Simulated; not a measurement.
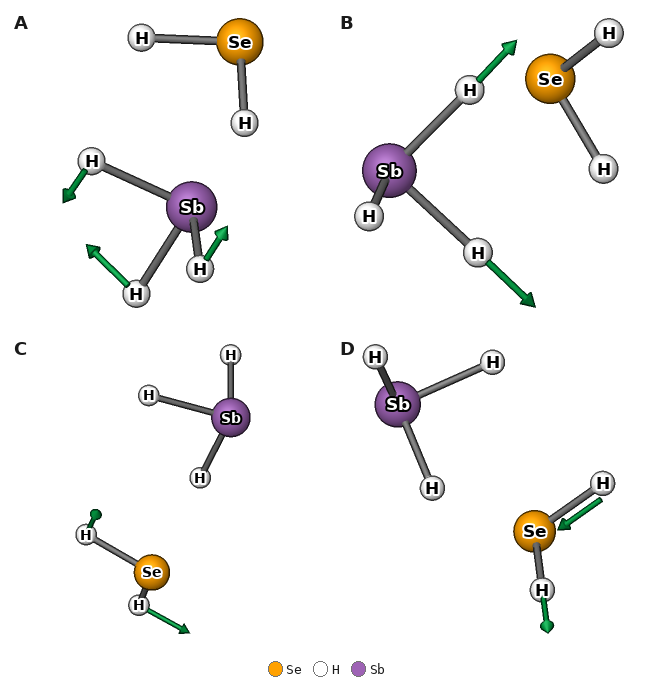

4 normal modes of one molecule or complex, as arrows. Harmonic vibrations computed with RKS PBE0-D4/def2-TZVP, core potentials on Sb at a stationary point of the same level. It is a saddle point of order 1.

Question: Match the panels to the wavenumbers 848 cm⁻¹, 1061 cm⁻¹, 1971 cm⁻¹, 2469 cm⁻¹.

Answer: A: 848 cm⁻¹, H–Sb–H bending
B: 1971 cm⁻¹, in-phase stretching of 2 Sb–H bonds
C: 1061 cm⁻¹, H–Se–H bending
D: 2469 cm⁻¹, out-of-phase stretching of 2 Se–H bonds

The PBE0-D4/def2-TZVP vibrational analysis behind this (7 atoms in its input) needed 49 s (wall time) on 4 threads of Arm Neoverse V1. The host was shared, so the time is rough. The program was a development build.
